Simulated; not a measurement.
System: Sc$_{2}$InSb$_{3}$.

```xyz
12
Lattice="4.1832 0.0000 0.0000 0.0000 4.1832 0.0000 0.0000 0.0000 18.6266" Properties=species:S:1:pos:R:3 pbc="T T T"
Sc    2.0916    2.0916    3.1285
Sc    0.0000    0.0000   12.4418
Sc    0.0000    0.0000    6.1848
Sc    2.0916    2.0916   15.4981
In    0.0000    0.0000    0.0000
In    2.0916    2.0916    9.3133
Sb    2.0916    2.0916    6.1038
Sb    0.0000    0.0000   15.4171
Sb    0.0000    0.0000    3.2096
Sb    2.0916    2.0916   12.5229
Sb    2.0916    2.0916    0.0000
Sb    0.0000    0.0000    9.3133
```

Space group I4/mmm; a generated structure, not necessarily the stable one.

Level of theory: DFT PBE, scalar-relativistic, plane waves, PAW.

What will maps of the valence pseudo-density and electron localisation function show?

Sc–Sb (2.98 Å): the density is about 0.24 e/Å³ at the midpoint; the ELF peaks at about 0.65 in the valence shell of Sb, 1.4 Å from its nucleus, and is about 0.60 at the midpoint.
Sc–Sb (3.13 Å): ρ at the midpoint is about 0.21 e/Å³, with its minimum of 0.18 e/Å³ about 1.4 Å from Sc; the ELF peaks at about 0.75 in the valence shell of Sb, 1.4 Å from its nucleus, and is about 0.70 at the midpoint.
In–Sb (3.21 Å): the density is about 0.17 e/Å³ at the midpoint; the ELF is about 0.35 at the midpoint; no shared electron pair shows on this line.
Bader's partition of the density gives Sc +1.48, In +0.44 and Sb −1.35 to −0.71 e.

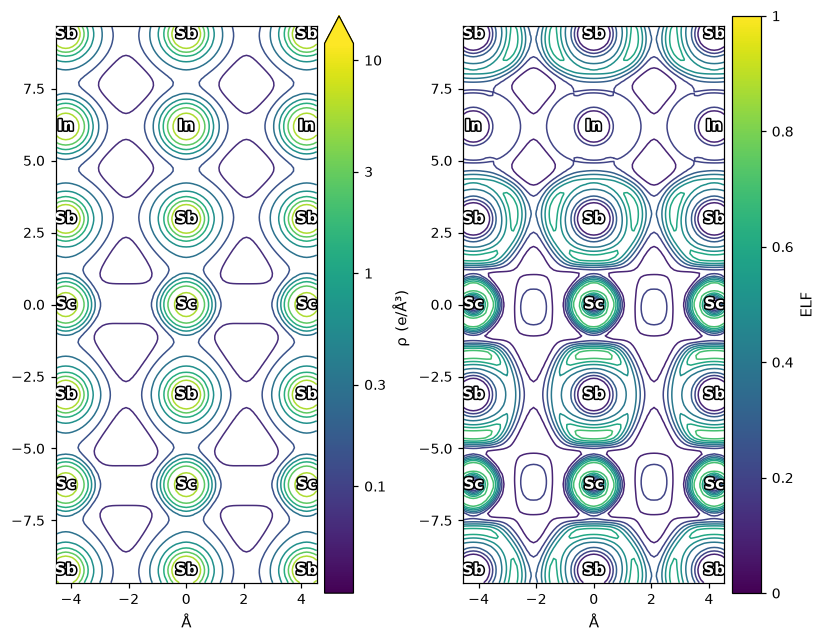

Computed valence pseudo-density and electron localisation function on the (100) plane of the conventional cell, in this order. 

In a PAW calculation such maps are meaningful between the atoms, not at the nuclei.

Cost: the PBE single point behind this (6 atoms in its input) took 3.6 min of wall time on one thread of Arm Neoverse V2, with a peak memory of 1.2 GiB. The command was `dft run input.yaml --threads 1 --pin off --max-ram 2560MiB --backend cpu --events-out ev --progress --plain --runs-dir out`. The host was shared, and the program was a development build.
